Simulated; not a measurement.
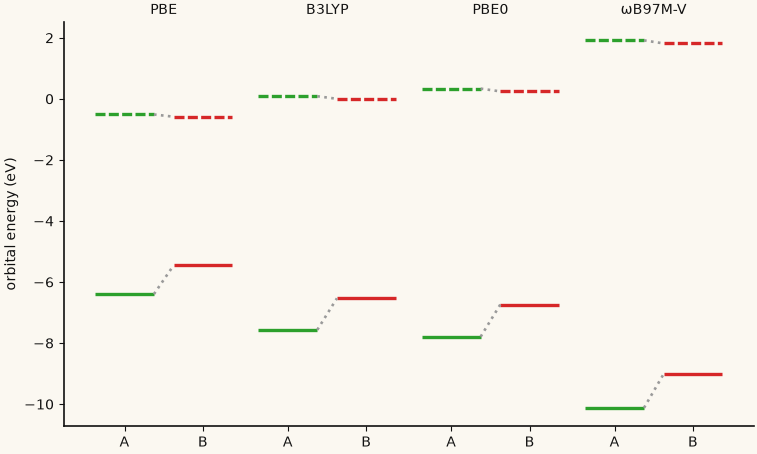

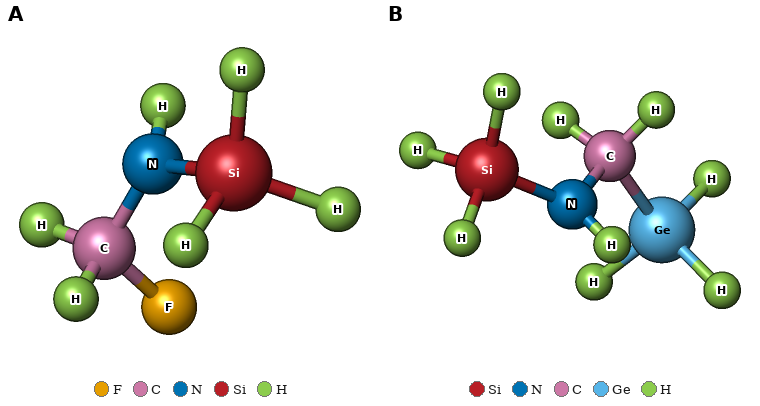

One change: A, CH₆FNSi (SMILES FCN[SiH3]), becomes B, CH₉GeNSi (SMILES [SiH3]N[CH2][GeH3]). F on C is replaced by GeH₃. HOMO (solid) and LUMO (dashed) computed in def2-TZVPP at PBE0-D4/def2-TZVP geometries, both minima by their frequencies, gas phase. Empty levels above zero depend strongly on the basis.

What does the change do to HOMO and LUMO?

Answer. PBE: the HOMO rises by 0.94 eV, the LUMO falls by 0.07 eV, and the separation goes from 5.88 to 4.87 eV. B3LYP: the HOMO rises by 1.03 eV, the LUMO falls by 0.08 eV, and the separation goes from 7.65 to 6.54 eV. PBE0: the HOMO rises by 1.05 eV, the LUMO falls by 0.09 eV, and the separation goes from 8.13 to 6.98 eV. ωB97M-V: the HOMO rises by 1.11 eV, the LUMO falls by 0.10 eV, and the separation goes from 12.04 to 10.83 eV.

Do the functionals agree on the effect?

Answer. They agree on the direction for both levels; the HOMO shift lies between 0.94 and 1.11 eV and the LUMO shift between −0.10 and −0.07 eV, while the separations themselves differ by up to 6.2 eV between functionals.

Caveats: one conformer of each flexible molecule.
